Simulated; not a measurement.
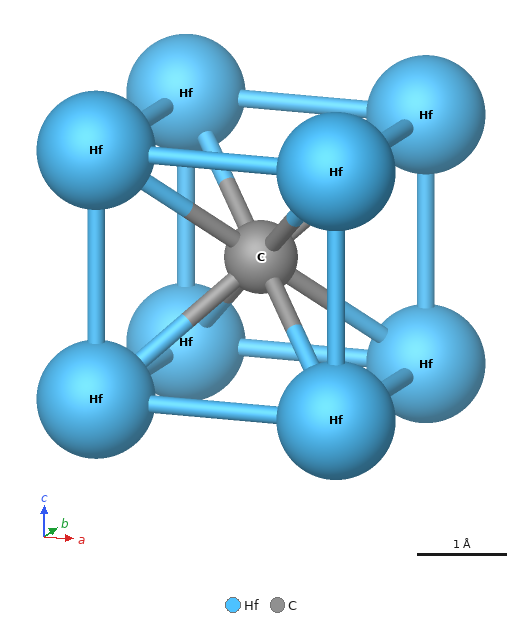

Fig. 1: The input geometry (ball-and-stick view of the cell of the calculation, seen slightly off an axis). An atom can appear more than once, as a periodic image.

HfC: single-point calculation

HfC (2 atoms in the cell), computed with DFT PBE, scalar-relativistic, plane waves, PAW, no spin polarisation.

The structure was built on a prototype by a generator; it need not be a known phase. It belongs to a series of runs on one base structure; here: volume 12.206 Å³/atom.

### The input
```yaml
crystal:
  lattice:
    - [2.9008889301, 0.0, 0.0]
    - [0.0, 2.9008889301, 0.0]
    - [0.0, 0.0, 2.9008889301]
  atoms:
    - { symbol: Hf, position: [0.0, 0.0, 0.0] }
    - { symbol: C, position: [0.5, 0.5, 0.5] }
basis:
  ecutwfc: 420
  ecutrho_ratio: 4
kpoints:
  mp_grid: { grid: [12, 12, 12] }
hamiltonian:
  xc: pbe
scf:
  occupations: { method: gaussian, width: 0.05 }
output:
  forces: true
  stress: true
  eigenvalues: true
```

Command:
```bash
dft run input.yaml --threads 2 --pin off --max-ram 2662MiB --backend cpu --events-out ev --progress --plain --runs-dir out
```

### Log
```
Engine: dft, x86_64-unknown-linux-gnu
Pseudopotentials: kind: paw
Pseudopotential: Hf, paw, valence charge 26, recommended cutoff 420 eV (normal), Hf.paw
Pseudopotential: C, paw, valence charge 4, recommended cutoff 420 eV (normal), C.paw
Functional definition: PBE
  parameter kappa = 0.804
  parameter beta = 0.06672455060314922
  exchange = pbe_x(kappa = kappa, mu = beta*pi^2/3)
  correlation = pbe_c(beta = beta)
Crystal: 2 atoms, lattice volume = 24.411 Å³
Basis set: ecut = 420 eV, 461 PW (Γ), exchange–correlation on 40×40×40 points (8 copies of the dense FFT grid, shifted against one another)
Bands: 19, of which v1, the nominal top of the filled ones, is band 15 counted from 1 (14 counted from 0)
Symmetry: 48 space group operations
Space group: Pm-3m (ITA 221), of the structure as read, at distance tolerance 2.9e-5 Å
k-points: 84 of 1728
Non-local potential: Hf, projectors of the file, l = 0: 3, l = 1: 2, l = 2: 2, l = 3: 3
Non-local potential: C, projectors of the file, l = 0: 2, l = 1: 2, l = 2: 1
PAW form: soft (Blöchl's): semilocal exchange-correlation on the pseudo side does not see the compensation charge
PAW one-centre angular grid: Hf, 590 points (default); XC on 64 Gauss nodes
PAW one-centre angular grid: C, 110 points (default); XC on 64 Gauss nodes
Initial density: superposition of atomic densities (neutral atoms: chi_scale 0, normalization atom), corrected by the library's trained network
Initial wavefunctions: pseudopotential atomic-orbital guess
Functional: x = pbe(κ = 0.804, μ = 0.2195149727645171), c = pbe(β = 0.06672455060314922)
SCF iter   1: F=—  HF=-15971.420745 eV  |F-HF|=—  |Δ(HF+E_count)|=         —  Δρ=3.31e-3  dr2=1.11e-3  ethr=1.77e-3  ⟨swp⟩=5.2  Hψ=6739  notcnv=0
preconditioner: auto → none  [metal: Δε(μ)=0.011 eV  Ē_g=17.785 eV  σ=0.050 eV  W_gap=0.13  n_scr=6 (ndim 8)  ℏωp=39.8 eV  f_vac=0.000  D(μ)=3.27/eV (n_scr^D=56)  sad-step TF]
SCF iter   2: F=—  HF=-15971.421099 eV  |F-HF|=—  |Δ(HF+E_count)|=   3.55e-4  Δρ=2.03e-3  dr2=4.10e-4  ethr=3.69e-6  ⟨swp⟩=2.1  Hψ=3272  notcnv=0
SCF iter   3: F=—  HF=-15971.421395 eV  |F-HF|=—  |Δ(HF+E_count)|=   2.95e-4  Δρ=6.03e-4  dr2=3.69e-5  ethr=1.37e-6  ⟨swp⟩=2.0  Hψ=2517  notcnv=0
SCF iter   4: F=—  HF=-15971.421391 eV  |F-HF|=—  |Δ(HF+E_count)|=   3.36e-6  Δρ=8.21e-5  dr2=6.96e-7  ethr=1.23e-7  ⟨swp⟩=2.1  Hψ=2870  notcnv=0
SCF iter   5: F=—  HF=-15971.421461 eV  |F-HF|=—  |Δ(HF+E_count)|=   6.96e-5  Δρ=2.36e-5  dr2=1.08e-7  ethr=2.32e-9  ⟨swp⟩=2.2  Hψ=2902  notcnv=0
SCF iter   6: F=-15971.421461 eV  HF=-15971.421461 eV  |F-HF|=3.43e-9  |Δ(HF+E_count)|=   1.10e-7  Δρ=2.54e-6  dr2=1.05e-9  ethr=3.33e-10  ⟨swp⟩=5.6  Hψ=7029  notcnv=0
SCF 1 converged in 6 iterations: F = -15971.421461 eV  dr2 = 1.05e-9
  greatest PAW one-centre occupation: 0.998 electrons in one spin orbital (limit 2), on the Hf atom at site 0 (counted from 0), in its partial waves of l = 0
```

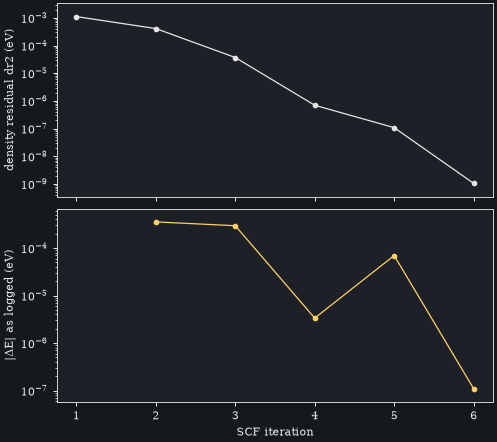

Fig. 2: Convergence of the self-consistent field: density residual dr2 and size of the energy change against the SCF iteration. The residual falls at every step.

```
SCF converged after 6 iterations
Free energy (F): -15971.421461 eV
Harris-Foulkes:  -15971.421461 eV  (|F-HF|=3.43e-9)
Internal energy: -15971.417342 eV  (E = F + TS)
E sigma→0 (E₀):  -15971.419401 eV
Entropy (-TS):   -0.004119 eV (-2.060 meV/atom)
Fermi energy:    21.160284 eV
--- Per-component energies (eV) ---
  E_band       = 131.783541
  E_kinetic    = 511.523219
  E_local      = -4954.785838  (includes V_loc(G=0)·N_el)
  E_nonlocal   = -1217.274719
  E_hartree    = 2351.016117
  E_xc         = -348.641396
  E_vxc        = -326.616143  (∫ρ·V_xc dr)
  E_paw        = -7026.202024  (= ΣΔE_a)
  E_vpaw       = 1416.906050  (= ΣTr[D̂ρ^β])
  E_aug_tail   = 0.000005  (compensation charges beyond the density's cutoff)
  E_ewald      = -5287.052706
  E_smearing   = -0.004119  (= −TS)
  E_closure    = 0.000000  (closes the sum)
  Σ components = -15971.421461   (vs F -15971.421461, Δ=0.00e0)
--- Forces (eV/Å), atoms counted from 1 ---
  atom   1  Hf    -0.00000000     0.00000000     0.00000000
  atom   2  C      0.00000000     0.00000000     0.00000000
  max |Σ_I F_I| component: 1.08e-30 eV/Å
--- Stress (GPa, compression-positive) ---
        0.005587      -0.000000       0.000000
       -0.000000       0.005587       0.000000
        0.000000       0.000000       0.005587
  P = ⅓ Tr σ = 0.0056 GPa (0.056 kbar)
--- Band table (eV; the first three rows and the last of 84) ---
  k-point 0: bands = ["-40.5542", "-8.8298", "-8.8298", "-8.8298", "8.4158", "9.5670", "9.5670", "9.5670", "9.5900", "9.5900", "9.5900", "9.6227", "19.2492", "19.2492", "22.2757", "22.2757", "22.2757", "27.2664", "27.2664"]
  k-point 1: bands = ["-40.5499", "-8.9048", "-8.8231", "-8.8231", "8.5632", "9.5647", "9.5691", "9.5691", "9.5837", "9.5924", "9.5924", "9.6217", "19.1442", "19.3151", "22.0905", "22.0905", "22.2075", "27.3015", "27.4169"]
  k-point 2: bands = ["-40.5381", "-9.1051", "-8.8046", "-8.8046", "8.9776", "9.5585", "9.5735", "9.5735", "9.5753", "9.6003", "9.6003", "9.6187", "18.5502", "19.5025", "21.6277", "21.6277", "22.5593", "27.3993", "27.8074"]
  k-point 83: bands = ["-40.3657", "-9.5404", "-9.5404", "-9.5404", "9.4427", "9.5631", "9.5631", "9.5631", "9.6270", "9.6270", "9.6270", "14.0546", "15.6754", "15.6754", "15.6754", "29.8825", "29.8825", "29.8825", "30.1651"]
```

### Results in brief

- outcome: converged
- space group (tolerance 0.01 Å): Pm-3m (221)
- electrons treated: 30
- free energy: −15971.4215 eV
- Fermi energy: 21.160 eV
- gap on the k-point mesh: none (metallic)
- pressure: 0.01 GPa
- largest force (length of the vector): under 0.001 eV/Å
- hardware: 2 threads of Intel Xeon (Granite Rapids), 32 GiB of memory available, shared host
- wall time: 0.61 s (CPU time 1.1 s)
- peak memory: 0.35 GiB

### Notes

Spin–orbit coupling is left out, which matters for Hf.
